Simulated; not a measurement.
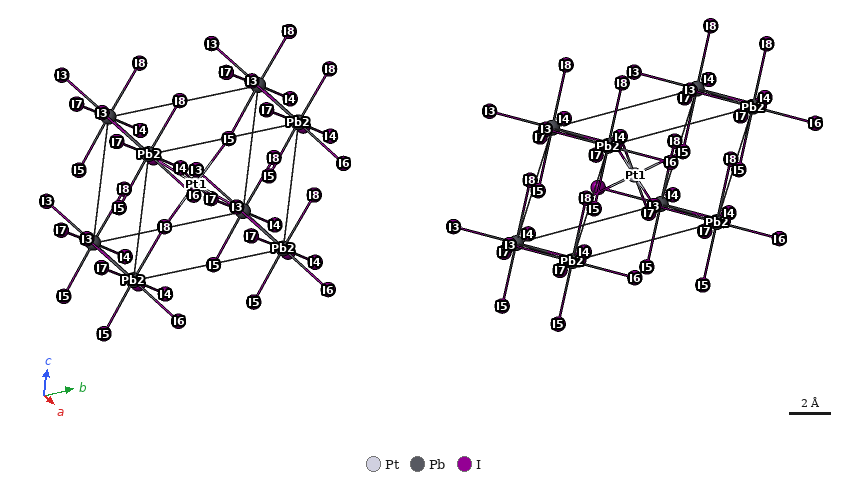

Two geometries of crystalline PtPbI$_{6}$ (built on the LaAlH6-166 type type), drawn at one scale. One is the start of a relaxation, the other its converged end. A ball-and-stick model of the cell of the calculation, reduced to other axes, seen slightly off an axis. Lengths and directions refer to the drawn axes.

Method: DFT, PBEsol, plane waves, PAW. Set-up: plane-wave cutoff 420 eV; k-point mesh 4 × 4 × 4; occupations fermi dirac; smearing width 0.05 eV; no spin polarisation; cell and atoms relaxed; force threshold 0.01 eV/Å; at most 120 steps.

**Which of the two is the end point?**

The right one is the relaxed one. Case: shaken. The energy falls by 1.365 eV per cell of the calculation in 14 accepted moves (17 points after the start). The largest force component goes from 0.99 to 0.0043 eV/Å. Pressure: 0.04 GPa at the start and 0.01 GPa at the end. The line search rejected the trial step at point 12 of the run. At 2 points the geometry stayed and the basis and grid were re-selected for the new cell (energy shift of 1.0 meV per cell of the calculation at most each time). The largest moves relative to the cell, 1.39 Å, are those of I4 and I6. I4 goes roughly along [−3 0 2]. By element the largest moves are I 1.39 Å, Pt 0.05 Å, Pb 0.03 Å. The drawn cell changes as follows: a 7.653 → 7.853 Å (+2.6 %), b 7.700 → 7.853 Å (+2.0 %), c 7.738 → 7.853 Å (+1.5 %), α 68.8° → 53.2°, β 68.0° → 53.2°, γ 68.4° → 53.2°; the volume changes by −24.2 %. Among the contacts that change: Pb2–I5 3.103 → 3.233 Å, Pt1–I5 2.790 → 2.676 Å, Pb2–I4 3.131 → 3.233 Å, Pt1–I8 2.609 → 2.676 Å. Bond angles that change, for instance: Pt1–I7–Pb2 166.8° → 125.9°, Pt1–I8–Pb2 165.7° → 125.9°, Pt1–I4–Pb2 164.8° → 125.9°. The space group (tolerance 0.01 Å) goes from P1 (No. 1) to R-3 (No. 148).

Run time: the PBEsol relaxation behind this (8 atoms in its input) took 8.4 min of wall time on 4 threads of Arm Neoverse V1, with a peak memory of 1.4 GiB. Launch command: `dft run input.yaml --threads 4 --pin off --max-ram 4608MiB --backend cpu --events-out ev --progress --plain --runs-dir out`. The host was shared with other jobs. The program was a development build.
